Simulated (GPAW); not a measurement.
# What passes: Sc chain with one bond drawn out by 1.4 Å

The transmission of a Sc chain with one bond drawn out by 1.4 Å, at zero bias (LDA in GPAW, DZP basis). The grey steps count the channels that the perfect lead has open at each energy, the most that could pass. The atoms stand where they were built, without relaxation. Both spins are treated alike.

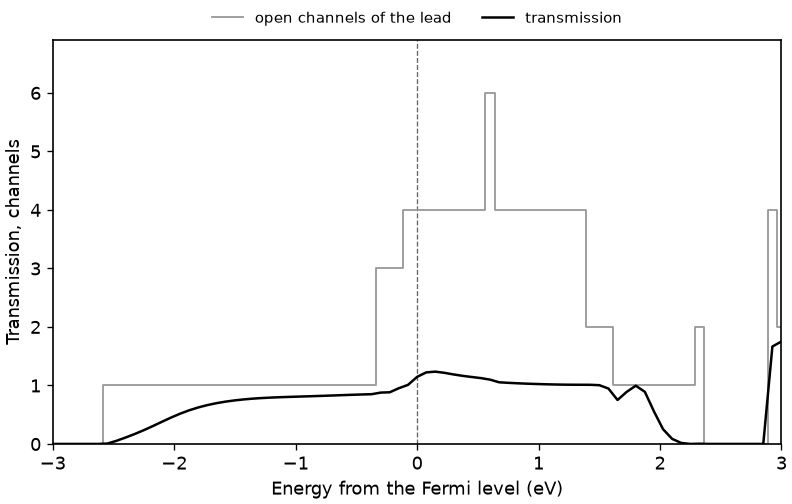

At the Fermi level the lead offers four channels for each spin, of which 1.15 get through. That makes a conductance of 1.15 G₀ (G₀ = 2e²/h) at low temperature; averaged over the energies that count at 500 K it is 1.12 G₀. The leads are straight, evenly spaced chains, which a free chain of such atoms needn't be.

Unless a measurement is named, the values are calculated.

The run (GPAW, transmission, LDA, LCAO, Sc, 12 atoms, k-mesh 1×1×3, basis dzp, transverse mesh 1×1) took 4.5 min on 2 threads of Intel Xeon Platinum 8259CL at 2.50GHz (Skylake/Cascade Lake), shared host.
